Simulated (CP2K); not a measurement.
# Core excitations of acetylacetone enol at the C K edge

Acetylacetone enol (C₅H₈O₂) as a free molecule: its C 1s excitations, computed by linear-response time-dependent DFT in CP2K (PBE with 45 % exact exchange, aug-cc-pVDZ basis) at a relaxed geometry; the core level is corrected by the GW2X method. Each line is drawn as a Gaussian of 0.4 eV full width. Dashed lines mark the ionisation thresholds.

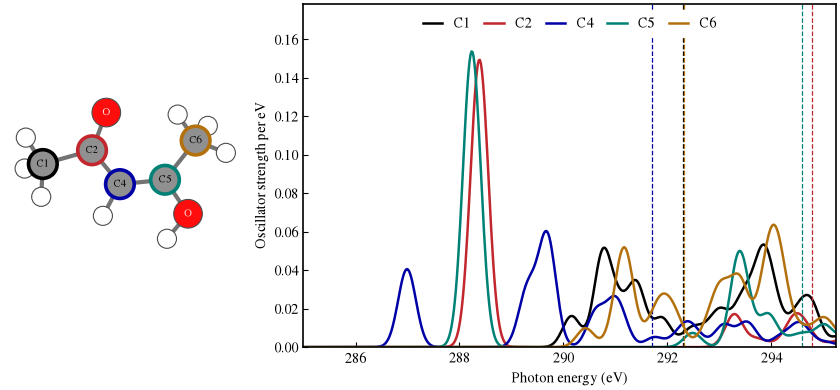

The first maxima lie at 287.0 eV for C4 (bonded to two C and H), 288.2 eV for C5 (bonded to two C and O), 288.4 eV for C2 (bonded to two C and O), 290.2 eV, a weak one, for C1 (bonded to C and three H) and 290.4 eV, a weak one, for C6 (bonded to C and three H). The level of C2 is the deepest: its ionisation energy, 294.8 eV, exceeds that of C4 by 3.1 eV. C 1s lines computed in this way lie anywhere from about right to 2.5 eV too high, depending on the molecule; vibrations are left out. Past the threshold the finite basis replaces the continuum by separate lines, which shouldn't be read one by one.

Measured cost: 49 s on 2 threads of Arm Neoverse V2, shared host (CP2K, core-level spectrum, PBEh(45%), all-electron, C5H8O2, 15 atoms, basis aug-cc-pVDZ).
